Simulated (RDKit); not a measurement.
# Geometry relaxation, with input and output: C3H5F3

The run: geometry relaxation of C3H5F3, SMILES CC(F)C(F)F. Method and program: MMFF94 (RDKit 2026.09.1).

The geometry comes from this level: PBE0-D4/def2-TZVP.

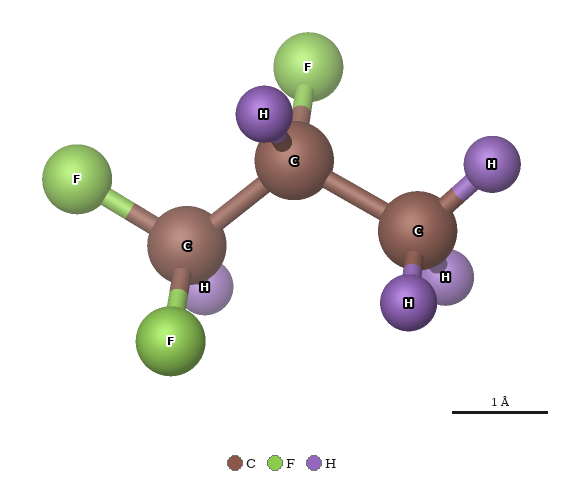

Figure 1. The structure as given in the input (ball-and-stick view, seen at a tilt). Bond lengths as drawn: C–C 1.50 to 1.52 Å, C–F 1.35 to 1.38 Å and C–H 1.09 to 1.10 Å.

The input (run.py):
```python
import json
import numpy as np
from rdkit import Chem
from rdkit.Chem import AllChem
from rdkit.Chem import rdDetermineBonds

mol = Chem.MolFromXYZFile("mol.xyz")
rdDetermineBonds.DetermineBonds(mol, charge=0)
print("perceived SMILES:", Chem.MolToSmiles(Chem.RemoveHs(mol)))
symbols = [a.GetSymbol() for a in mol.GetAtoms()]
start = mol.GetConformer().GetPositions().copy()

props = AllChem.MMFFGetMoleculeProperties(mol, mmffVariant="MMFF94")
ff = AllChem.MMFFGetMoleculeForceField(mol, props)
e0 = ff.CalcEnergy()
print(f"start   E = {e0:.5f} kcal/mol")
path, flag, n = [], 1, 0
while flag and n < 2000:
    flag = ff.Minimize(maxIts=50, forceTol=0.0001)
    n += 50
    path.append((n, ff.CalcEnergy(), mol.GetConformer().GetPositions().tolist()))
    print(f"{n:5d}   E = {path[-1][1]:.5f} kcal/mol")
print("converged" if flag == 0 else "iteration limit reached")
final = mol.GetConformer().GetPositions()
for a, p in zip(symbols, final):
    print(f"{a:<2} {p[0]:11.5f} {p[1]:11.5f} {p[2]:11.5f}")
print(f"energy gained {e0 - path[-1][1]:.4f} kcal/mol")
json.dump(dict(symbols=symbols, start=start.tolist(), start_energy=e0, energy=path[-1][1], final=final.tolist(), path=path, success=flag == 0), open("results.json", "w"))
```

File mol.xyz:
```
11

C      0.178400    -0.886500     0.940600
C      0.545100     0.171400    -0.064600
F      1.407700    -0.360300    -1.005800
C     -0.653700     0.700500    -0.826300
F     -0.276800     1.702500    -1.650000
F     -1.553500     1.208100     0.053200
H      1.081900    -1.265000     1.419700
H     -0.332200    -1.720900     0.454500
H     -0.476800    -0.471100     1.707100
H      1.049600     1.022300     0.406100
H     -1.144400    -0.073800    -1.426300
```

Hardware: 1 thread of Intel Xeon @ 2.50GHz (Skylake/Cascade Lake), 12 GiB of memory available, shared host.

Run as:
```bash
python run.py
```

The program's output:
```
perceived SMILES: C[C@@H](F)C(F)F
start   E = 20.85966 kcal/mol
   50   E = 20.04019 kcal/mol
converged
C      0.17841    -0.87344     0.94373
C      0.55144     0.17528    -0.08742
F      1.40841    -0.40545    -0.97840
C     -0.66345     0.70167    -0.83211
F     -0.30148     1.74184    -1.62842
F     -1.57492     1.19560     0.04506
H      1.07958    -1.25836     1.43173
H     -0.31730    -1.72614     0.46820
H     -0.48537    -0.46335     1.71058
H      1.08737     1.00083     0.39109
H     -1.13738    -0.06129    -1.45583
energy gained 0.8195 kcal/mol
```

Results in brief:

```tsv
quantity	value
outcome	converged
total energy	0.031936 hartree
peak memory	0.075 GiB
```

Run time: the RDKit run behind this (11 atoms in its input) needed 0.3 s on one thread of Intel Xeon Platinum 8175M (Skylake/Cascade Lake). The machine was shared with other jobs.
